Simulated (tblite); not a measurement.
# Geometry relaxation, with input and output: C6H12OSi2 (part 1 of 2)

System: C6H12OSi2.
Method: GFN2-xTB geometry optimisation, gas phase (tblite 0.8.0).

It belongs to a series of runs on one base structure; here: constitutional isomer.

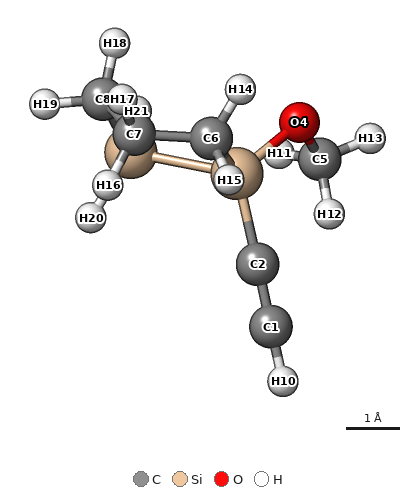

**Figure 1.** The starting structure (ball-and-stick view, seen at a tilt; atoms are numbered from 1 in the order of the input).

**Input**
```
{"job": {"kind": "relax", "xc": "GFN2-xTB", "basis": "xTB"}, "charge": 0, "multiplicity": 1}
C      2.888300     1.007400     1.274000
C      1.884300     0.753000     0.633000
Si     0.435400     0.327700    -0.303400
O      0.674800     0.313600    -2.003600
C      1.902200    -0.322500    -2.202900
C     -1.067800     1.346800     0.182100
C     -1.921800     0.559100     1.092500
C     -2.179300    -0.815800     0.577000
Si    -0.480600    -1.632600     0.364800
H      3.772500     1.233200     1.834200
H      1.774500    -1.412100    -2.072400
H      2.634500     0.106600    -1.507800
H      2.270600    -0.098000    -3.217300
H     -1.543000     1.717700    -0.740200
H     -0.657700     2.221400     0.784000
H     -1.596900     0.587300     2.179600
H     -2.925100     1.074900     1.120900
H     -2.788300    -0.888900    -0.333300
H     -2.710600    -1.390400     1.373600
H      0.089800    -2.053100     1.647700
H     -0.464600    -2.618000    -0.682900
```

The first line tells a small driver script what to run in tblite; the rest is the geometry in Å.

Hardware: 1 CPU thread, shared host.

Command:
```bash
OMP_NUM_THREADS=1 python <driver script> task.json out
```

**Output**
```
step      E/eV     max force
  0    -718.32410    3.644
  1    -718.60252    6.375
  2    -718.56679    6.189
  3    -718.82833    0.951
  4    -718.87612    0.446
  5    -718.96475    1.532
  6    -719.00209    0.995
  7    -719.03115    0.428
  8    -719.06197    0.688
  9    -719.09690    1.063
 10    -719.12361    0.731
 11    -719.14006    0.274
 12    -719.15124    0.374
 13    -719.16310    0.621
 14    -719.17511    0.534
 15    -719.18397    0.205
 16    -719.19027    0.210
 17    -719.19688    0.343
 18    -719.20436    0.381
 19    -719.21136    0.209
 20    -719.21695    0.158
 21    -719.22212    0.241
 22    -719.22816    0.334
 23    -719.23541    0.282
 24    -719.24191    0.175
 25    -719.24621    0.151
 26    -719.24944    0.146
 27    -719.25255    0.167
 28    -719.25584    0.136
 29    -719.25882    0.133
 30    -719.26087    0.096
 31    -719.26217    0.069
 32    -719.26319    0.072
 33    -719.26438    0.089
 34    -719.26583    0.096
 35    -719.26729    0.084
 36    -719.26845    0.087
 37    -719.26936    0.096
 38    -719.27029    0.082
 39    -719.27113    0.073
 40    -719.27176    0.063
 41    -719.27224    0.059
 42    -719.27272    0.063
 43    -719.27330    0.075
 44    -719.27396    0.081
 45    -719.27462    0.065
 46    -719.27522    0.058
 47    -719.27584    0.063
 48    -719.27655    0.081
 49    -719.27726    0.078
 50    -719.27784    0.051
 51    -719.27824    0.044
 52    -719.27858    0.049
 53    -719.27896    0.066
 54    -719.27940    0.058
 55    -719.27984    0.047
 56    -719.28023    0.045
 57    -719.28056    0.045
 58    -719.28089    0.050
 59    -719.28124    0.056
 60    -719.28164    0.054
 61    -719.28205    0.050
 62    -719.28242    0.050
 63    -719.28272    0.040
 64    -719.28297    0.039
 65    -719.28316    0.030
 66    -719.28330    0.026
 67    -719.28342    0.030
 68    -719.28358    0.037
 69    -719.28377    0.037
 70    -719.28398    0.031
 71    -719.28415    0.036
 72    -719.28431    0.039
 73    -719.28449    0.036
 74    -719.28469    0.035
 75    -719.28485    0.033
 76    -719.28496    0.028
 77    -719.28505    0.033
 78    -719.28515    0.025
 79    -719.28526    0.025
 80    -719.28536    0.041
 81    -719.28545    0.038
 82    -719.28556    0.029
 83    -719.28569    0.030
 84    -719.28585    0.037
 85    -719.28601    0.059
 86    -719.28616    0.049
 87    -719.28630    0.029
 88    -719.28645    0.031
 89    -719.28660    0.055
 90    -719.28673    0.062
 91    -719.28681    0.034
 92    -719.28687    0.014
 93    -719.28691    0.036
 94    -719.28696    0.049
 95    -719.28705    0.063
 96    -719.28715    0.042
 97    -719.28723    0.017
 98    -719.28728    0.015
 99    -719.28731    0.020
100    -719.28735    0.023
101    -719.28739    0.015
102    -719.28743    0.014
103    -719.28746    0.018
104    -719.28750    0.017
105    -719.28755    0.018
106    -719.28760    0.021
107    -719.28765    0.019
108    -719.28771    0.022
109    -719.28778    0.018
110    -719.28784    0.019
111    -719.28791    0.021
112    -719.28799    0.025
113    -719.28805    0.016
114    -719.28810    0.014
115    -719.28814    0.016
116    -719.28818    0.028
117    -719.28823    0.029
118    -719.28828    0.022
119    -719.28831    0.009
```

**Trajectory as extended XYZ (Å, eV, eV/Å), 23 of the 120 frames kept, from step=0 to step=119**
```
21
Properties=species:S:1:pos:R:3:forces:R:3 step=0 energy=-718.32410
C     2.8883    1.0074    1.2740   -0.5390  -0.1300  -0.3760
C     1.8843    0.7530    0.6330    2.9880   1.1070   1.7680
Si    0.4354    0.3277   -0.3034   -1.7660  -0.7320  -2.3660
O     0.6748    0.3136   -2.0036    0.1940   0.2020   1.8960
C     1.9022   -0.3225   -2.2029    0.3010   0.1710  -0.7810
C    -1.0678    1.3468    0.1821    1.8400   2.1760   0.0130
C    -1.9218    0.5591    1.0925   -2.3690   1.1100   0.9960
C    -2.1793   -0.8158    0.5770   -0.2290  -2.0790   1.0140
Si   -0.4806   -1.6326    0.3648    0.3680  -0.0150   0.0330
H     3.7725    1.2332    1.8342   -0.5580  -0.1610  -0.3190
H     1.7745   -1.4121   -2.0724    0.3570   0.4400   0.0010
H     2.6345    0.1066   -1.5078    0.0890  -0.5450  -0.1660
H     2.2706   -0.0980   -3.2173   -0.3100  -0.2070   0.1660
H    -1.5430    1.7177   -0.7402   -0.1730  -0.0670   0.6840
H    -0.6577    2.2214    0.7840   -0.7150  -0.5540  -0.9710
H    -1.5969    0.5873    2.1796    0.1340  -0.3040  -1.3140
H    -2.9251    1.0749    1.1209    0.5350  -0.1890   0.1810
H    -2.7883   -0.8889   -0.3333    0.1930   0.3950   0.2980
H    -2.7106   -1.3904    1.3736   -0.0710   0.3370  -0.5970
H     0.0898   -2.0531    1.6477   -0.1750  -0.2850   0.0070
H    -0.4646   -2.6180   -0.6829   -0.0950  -0.6700  -0.1680
21
Properties=species:S:1:pos:R:3:forces:R:3 step=5 energy=-718.96475
C     2.9027    1.0122    1.2788    1.2680   0.3200   0.7980
C     1.9199    0.7891    0.6410   -0.8970  -0.0770  -0.6060
Si    0.4096    0.3133   -0.3310    0.0270   0.0530   0.2560
O     0.7153    0.3373   -1.9380    0.0980   0.2090   0.1000
C     1.9168   -0.3090   -2.2253    0.1510   0.0230  -0.0960
C    -1.0410    1.3928    0.1904    0.0160   0.2260  -0.1200
C    -1.9774    0.5853    1.0771   -0.1930   0.0260   0.2770
C    -2.1763   -0.8628    0.6235   -0.1090  -0.1210   0.0660
Si   -0.4603   -1.6585    0.3599   -0.1240  -0.1060  -0.0070
H     3.7761    1.2330    1.8407   -0.2580  -0.0700  -0.1540
H     1.8076   -1.3831   -2.0786    0.0500  -0.1130  -0.0880
H     2.6635    0.0558   -1.5261    0.4030  -0.0950  -0.1060
H     2.2392   -0.1023   -3.2406   -0.1600   0.0680  -0.1480
H    -1.5665    1.7374   -0.6928   -0.1570   0.1720  -0.0650
H    -0.6829    2.2599    0.7441   -0.1600   0.0660  -0.1220
H    -1.5820    0.5681    2.0966    0.1130   0.0240  -0.0090
H    -2.9502    1.0931    1.1355    0.0830  -0.0750  -0.0260
H    -2.7630   -0.8669   -0.2969    0.0500  -0.0650  -0.0270
H    -2.7592   -1.4039    1.3734   -0.0550   0.1000  -0.0710
H     0.0756   -2.0898    1.6510   -0.0620  -0.2730   0.0040
H    -0.4766   -2.6841   -0.6834   -0.0850  -0.2920   0.1430
21
Properties=species:S:1:pos:R:3:forces:R:3 step=11 energy=-719.14006
C     2.9389    1.0344    1.2952   -0.1070   0.0180  -0.0220
C     1.9345    0.8526    0.6569   -0.0220  -0.0270   0.2340
Si    0.4090    0.3261   -0.2727    0.0580  -0.0260  -0.0310
O     0.8158    0.3964   -1.8611    0.0990  -0.0820   0.0520
C     1.9666   -0.2990   -2.2469   -0.0100   0.0050  -0.0480
C    -1.0845    1.4283    0.1645    0.0870  -0.1230   0.0160
C    -1.9843    0.5925    1.0920    0.0020   0.0090  -0.1830
C    -2.1947   -0.8664    0.6395    0.0650   0.0360  -0.0370
Si   -0.4943   -1.7004    0.3675    0.1490   0.1040   0.0200
H     3.8025    1.2373    1.8589    0.0820   0.0310  -0.0070
H     1.8300   -1.3811   -2.1273   -0.0370   0.1180  -0.0410
H     2.8132   -0.0009   -1.6174   -0.0450  -0.0020  -0.1980
H     2.1674   -0.0732   -3.2933    0.0340   0.0270   0.0290
H    -1.6341    1.7968   -0.7057    0.0380  -0.2640   0.0640
H    -0.7515    2.3169    0.7022   -0.0560  -0.0460   0.0100
H    -1.5372    0.5819    2.0958   -0.1090   0.0290  -0.1840
H    -2.9600    1.0814    1.1518   -0.0250   0.0120   0.1780
H    -2.7459   -0.8873   -0.3043   -0.0350   0.1050   0.0440
H    -2.8151   -1.3854    1.3715    0.0100   0.0500  -0.0030
H     0.0364   -2.2198    1.6384   -0.0860  -0.0750  -0.0530
H    -0.5216   -2.8144   -0.6060   -0.0910   0.1010   0.1620
21
Properties=species:S:1:pos:R:3:forces:R:3 step=16 energy=-719.19027
C     2.9498    1.0545    1.3155   -0.1290  -0.0240  -0.0100
C     1.9155    0.8616    0.7307    0.1170  -0.0090   0.1740
Si    0.4312    0.3275   -0.2498   -0.0080   0.0090   0.0070
O     0.8656    0.4096   -1.8259   -0.0010   0.0650  -0.0200
C     1.9847   -0.2926   -2.2732   -0.0130   0.0260  -0.0450
C    -1.0845    1.4139    0.1549   -0.0650  -0.0190   0.0120
C    -1.9897    0.5939    1.0770    0.0180   0.0110   0.0950
C    -2.1927   -0.8577    0.6294   -0.0410   0.0290   0.0170
Si   -0.4844   -1.6865    0.3825   -0.0970  -0.0620   0.0660
H     3.8287    1.2490    1.8563    0.0950   0.0610   0.0250
H     1.8246   -1.3687   -2.1612    0.0470   0.0080  -0.0460
H     2.8725   -0.0133   -1.7005   -0.0270   0.0010   0.0210
H     2.1495   -0.0499   -3.3201   -0.0460   0.0020  -0.0900
H    -1.6455    1.7385   -0.7187    0.0710  -0.1000  -0.1410
H    -0.7909    2.3170    0.6885    0.0340   0.0290  -0.0680
H    -1.5398    0.5935    2.0700    0.1090  -0.0900   0.1410
H    -2.9631    1.0788    1.1933   -0.0340   0.0710  -0.1270
H    -2.7527   -0.8706   -0.3077    0.0140   0.0210  -0.0340
H    -2.8191   -1.3597    1.3653    0.0070  -0.0870   0.0210
H    -0.0010   -2.2909    1.6275   -0.0040   0.0410   0.1170
H    -0.5675   -2.8310   -0.5342   -0.0480   0.0170  -0.1130
21
Properties=species:S:1:pos:R:3:forces:R:3 step=22 energy=-719.22816
C     2.9582    1.0705    1.3647    0.2940   0.0540   0.1500
C     1.9049    0.8469    0.8302   -0.1500  -0.0950  -0.1730
Si    0.4523    0.3133   -0.2193    0.1380  -0.0640   0.1610
O     0.9060    0.4356   -1.7915   -0.1050   0.0240   0.0580
C     1.9897   -0.2717   -2.3099   -0.0060   0.0140   0.0200
C    -1.0830    1.3886    0.1447    0.1000   0.0010  -0.0110
C    -1.9852    0.5975    1.0938   -0.0460  -0.0530   0.0110
C    -2.2056   -0.8476    0.6370    0.0200  -0.1060   0.0230
Si   -0.5032   -1.6963    0.4123   -0.0080  -0.0270  -0.0470
H     3.8707    1.2857    1.8562   -0.2080  -0.0050  -0.0520
H     1.8341   -1.3463   -2.2121   -0.0540  -0.1150   0.0060
H     2.8984   -0.0157   -1.7665    0.1140   0.0620   0.0060
H     2.1113   -0.0273   -3.3639   -0.0650   0.1060  -0.0060
H    -1.6191    1.6374   -0.7712   -0.0190  -0.0340   0.0240
H    -0.8153    2.3276    0.6301    0.0010  -0.0030  -0.1080
H    -1.5211    0.5738    2.0875   -0.0610   0.0820  -0.0800
H    -2.9557    1.1018    1.1883    0.1180  -0.0100   0.0430
H    -2.7509   -0.8449   -0.3112    0.0140  -0.0150   0.0670
H    -2.8285   -1.3742    1.3625   -0.0390   0.0730  -0.0480
H    -0.0406   -2.3148    1.6660   -0.0430   0.0790  -0.0110
H    -0.6263   -2.8228   -0.5281    0.0050   0.0320  -0.0340
21
Properties=species:S:1:pos:R:3:forces:R:3 step=27 energy=-719.25255
C     2.9706    1.0769    1.3991   -0.0800  -0.0280  -0.0650
C     1.9187    0.8157    0.8767    0.1240   0.0010   0.0070
Si    0.4833    0.2783   -0.1716   -0.0890  -0.0070  -0.0830
O     0.9206    0.4402   -1.7438    0.0360  -0.0760   0.0010
C     1.9850   -0.2547   -2.3224   -0.0120   0.0230   0.0060
C    -1.0604    1.3566    0.1318   -0.0340  -0.0300  -0.0100
C    -1.9707    0.5907    1.0976    0.0190   0.0590  -0.0230
C    -2.2092   -0.8544    0.6478   -0.0260   0.0840  -0.0080
Si   -0.5186   -1.7126    0.4207    0.0080  -0.0090   0.0000
H     3.8752    1.3247    1.8688    0.0930   0.0550   0.1270
H     1.8276   -1.3371   -2.2478    0.0340   0.0950   0.0140
H     2.9236    0.0001   -1.8191   -0.0710  -0.0380  -0.0330
H     2.0555    0.0227   -3.3758   -0.0540   0.0390   0.0650
H    -1.5944    1.5462   -0.8004    0.0080  -0.0680  -0.0120
H    -0.8263    2.3334    0.5527    0.0460  -0.0310   0.0300
H    -1.5191    0.5833    2.0936    0.0730   0.0080  -0.0120
H    -2.9233    1.1185    1.1901   -0.0780  -0.0030  -0.0120
H    -2.7480   -0.8367   -0.3009   -0.0170  -0.0180  -0.0430
H    -2.8547   -1.3711    1.3570   -0.0120   0.0440   0.0590
H    -0.0818   -2.2973    1.6949   -0.0090  -0.0450  -0.0070
H    -0.6626   -2.8064   -0.5495    0.0410  -0.0530  -0.0020
21
Properties=species:S:1:pos:R:3:forces:R:3 step=32 energy=-719.26319
C     2.9873    1.0833    1.4176    0.0050   0.0110   0.0220
C     1.9431    0.7966    0.8926    0.0130  -0.0130  -0.0180
Si    0.4938    0.2591   -0.1494    0.0400  -0.0060   0.0360
O     0.9337    0.4350   -1.7142   -0.0590   0.0410  -0.0060
C     1.9821   -0.2395   -2.3317   -0.0250  -0.0040  -0.0120
C    -1.0555    1.3393    0.1197    0.0140  -0.0100  -0.0160
C    -1.9671    0.5983    1.0968    0.0000  -0.0170  -0.0100
C    -2.2175   -0.8461    0.6519    0.0010  -0.0190   0.0020
Si   -0.5324   -1.7257    0.4266   -0.0270   0.0050   0.0240
H     3.8821    1.3553    1.9029   -0.0420  -0.0050   0.0200
H     1.8328   -1.3197   -2.2679    0.0070  -0.0440  -0.0390
H     2.9373    0.0004   -1.8596   -0.0070   0.0560   0.0400
H     2.0078    0.0664   -3.3760    0.0200  -0.0060  -0.0580
H    -1.5857    1.4827   -0.8222    0.0250   0.0320  -0.0250
H    -0.8246    2.3276    0.5142    0.0080  -0.0060  -0.0170
H    -1.4987    0.5948    2.0861   -0.0130  -0.0080  -0.0070
H    -2.9223    1.1255    1.1928    0.0250   0.0120  -0.0070
H    -2.7506   -0.8356   -0.3021   -0.0190   0.0240   0.0270
H    -2.8712   -1.3472    1.3662    0.0130   0.0130   0.0140
H    -0.1111   -2.3137    1.7043   -0.0070  -0.0530  -0.0060
H    -0.6723   -2.8195   -0.5490    0.0300  -0.0020   0.0350
21
Properties=species:S:1:pos:R:3:forces:R:3 step=38 energy=-719.27029
C     2.9905    1.0862    1.4323    0.0240   0.0110   0.0490
C     1.9684    0.7759    0.8787   -0.0490   0.0050  -0.0110
Si    0.5032    0.2420   -0.1439    0.0260   0.0100  -0.0200
O     0.9034    0.4255   -1.7194    0.0180  -0.0700  -0.0380
C     1.9658   -0.2294   -2.3386    0.0160   0.0230  -0.0180
C    -1.0427    1.3270    0.1091    0.0240   0.0450   0.0030
C    -1.9608    0.6008    1.0896   -0.0030   0.0100   0.0060
C    -2.2235   -0.8440    0.6563    0.0110  -0.0130   0.0150
Si   -0.5402   -1.7309    0.4377    0.0010  -0.0240   0.0090
H     3.8673    1.3710    1.9435   -0.0460  -0.0150  -0.0150
H     1.8376   -1.3156   -2.2880    0.0030   0.0490  -0.0020
H     2.9089    0.0309   -1.8491   -0.0250  -0.0130  -0.0450
H     1.9980    0.0813   -3.3840    0.0040   0.0070   0.0390
H    -1.5599    1.4682   -0.8412    0.0050   0.0060   0.0170
H    -0.8071    2.3170    0.4952    0.0000   0.0190   0.0010
H    -1.4935    0.5973    2.0793    0.0000   0.0180  -0.0040
H    -2.9116    1.1361    1.1832    0.0190   0.0160  -0.0100
H    -2.7675   -0.8288   -0.2914    0.0040  -0.0360   0.0260
H    -2.8723   -1.3312    1.3849    0.0020  -0.0120  -0.0180
H    -0.1240   -2.3401    1.7072   -0.0190  -0.0200   0.0140
H    -0.6490   -2.8223   -0.5419   -0.0160  -0.0160   0.0030
21
Properties=species:S:1:pos:R:3:forces:R:3 step=43 energy=-719.27330
C     2.9853    1.0894    1.4527   -0.0670  -0.0200  -0.0270
C     1.9720    0.7726    0.8859    0.0010   0.0150   0.0090
Si    0.5122    0.2334   -0.1394   -0.0590  -0.0400  -0.0090
O     0.8993    0.4105   -1.7189   -0.0090   0.0200   0.0210
C     1.9648   -0.2204   -2.3523   -0.0060  -0.0140  -0.0020
C    -1.0316    1.3259    0.1035   -0.0130  -0.0280   0.0050
C    -1.9541    0.6054    1.0866    0.0150   0.0070  -0.0060
C    -2.2228   -0.8432    0.6635    0.0070   0.0190   0.0010
Si   -0.5440   -1.7405    0.4489    0.0290   0.0100  -0.0100
H     3.8570    1.3801    1.9648    0.0170   0.0050   0.0340
H     1.8439   -1.3054   -2.3094    0.0340  -0.0380  -0.0290
H     2.9094    0.0427   -1.8716    0.0190   0.0100   0.0100
H     1.9860    0.1021   -3.3921   -0.0060   0.0170  -0.0370
H    -1.5466    1.4547   -0.8497    0.0000   0.0060   0.0030
H    -0.8045    2.3226    0.4779    0.0220  -0.0110   0.0170
H    -1.4870    0.6060    2.0761    0.0030   0.0130   0.0080
H    -2.9002    1.1485    1.1769   -0.0060  -0.0020  -0.0110
H    -2.7723   -0.8366   -0.2802    0.0250  -0.0050  -0.0230
H    -2.8757   -1.3260    1.3907    0.0210   0.0030   0.0400
H    -0.1454   -2.3701    1.7156   -0.0090   0.0180   0.0040
H    -0.6543   -2.8348   -0.5300   -0.0190   0.0150   0.0030
21
Properties=species:S:1:pos:R:3:forces:R:3 step=49 energy=-719.27726
C     2.9587    1.0866    1.4723    0.0140   0.0080   0.0050
C     1.9585    0.7723    0.8817    0.0050  -0.0230   0.0130
Si    0.5081    0.2130   -0.1465    0.0550   0.0550  -0.0020
O     0.8871    0.3855   -1.7268    0.0050  -0.0200  -0.0250
C     1.9639   -0.2152   -2.3712    0.0150   0.0020  -0.0090
C    -1.0202    1.3227    0.0996    0.0070  -0.0030  -0.0180
C    -1.9460    0.6124    1.0835   -0.0080  -0.0020   0.0010
C    -2.2132   -0.8410    0.6752    0.0080  -0.0010   0.0170
Si   -0.5400   -1.7500    0.4593   -0.0560  -0.0030   0.0230
H     3.8234    1.3802    1.9985   -0.0470  -0.0110  -0.0020
H     1.8724   -1.3049   -2.3483   -0.0020   0.0130  -0.0110
H     2.9019    0.0625   -1.8844    0.0160   0.0040  -0.0180
H     1.9759    0.1260   -3.4068    0.0040  -0.0020   0.0110
H    -1.5339    1.4579   -0.8529   -0.0150   0.0170  -0.0010
H    -0.7796    2.3161    0.4771    0.0140  -0.0300  -0.0090
H    -1.4830    0.6255    2.0753   -0.0100  -0.0070  -0.0040
H    -2.8908    1.1597    1.1611   -0.0190  -0.0270   0.0080
H    -2.7607   -0.8505   -0.2709   -0.0070   0.0190   0.0480
H    -2.8576   -1.3159    1.4165   -0.0030   0.0120  -0.0270
H    -0.1675   -2.3869    1.7282    0.0360   0.0130   0.0180
H    -0.6667   -2.8390   -0.5210   -0.0110  -0.0160  -0.0160
21
Properties=species:S:1:pos:R:3:forces:R:3 step=54 energy=-719.27940
C     2.9451    1.0874    1.4889    0.0110   0.0010   0.0220
C     1.9556    0.7615    0.8877   -0.0180  -0.0170  -0.0240
Si    0.5141    0.2012   -0.1496   -0.0240  -0.0530  -0.0050
O     0.8848    0.3652   -1.7321    0.0120   0.0110   0.0050
C     1.9681   -0.2086   -2.3886    0.0030   0.0040  -0.0120
C    -1.0123    1.3146    0.0905   -0.0060   0.0110   0.0120
C    -1.9404    0.6173    1.0815   -0.0070  -0.0100   0.0120
C    -2.2090   -0.8379    0.6884   -0.0220  -0.0230  -0.0070
Si   -0.5459   -1.7583    0.4710    0.0340  -0.0030  -0.0120
H     3.7964    1.3853    2.0314    0.0050   0.0060   0.0160
H     1.8914   -1.2994   -2.3832    0.0140   0.0020   0.0050
H     2.9057    0.0784   -1.9055   -0.0060  -0.0100  -0.0170
H     1.9645    0.1477   -3.4185    0.0250   0.0040  -0.0180
H    -1.5280    1.4551   -0.8601   -0.0070  -0.0050   0.0010
H    -0.7596    2.3046    0.4653    0.0040   0.0270   0.0030
H    -1.4805    0.6380    2.0740    0.0110   0.0130   0.0060
H    -2.8887    1.1597    1.1535    0.0070   0.0110   0.0000
H    -2.7598   -0.8502   -0.2536   -0.0310   0.0020  -0.0210
H    -2.8546   -1.3046    1.4315   -0.0250  -0.0090   0.0230
H    -0.1742   -2.3952    1.7426    0.0260   0.0230  -0.0220
H    -0.6817   -2.8448   -0.5156   -0.0070   0.0150   0.0330
```

Time and hardware: the GFN2-xTB geometry optimisation behind this (21 atoms in its input) took 2.1 s (wall time) on one thread of Arm Neoverse N1, with a peak memory of 0.18 GiB. The machine was shared with other jobs, which can slow a run.
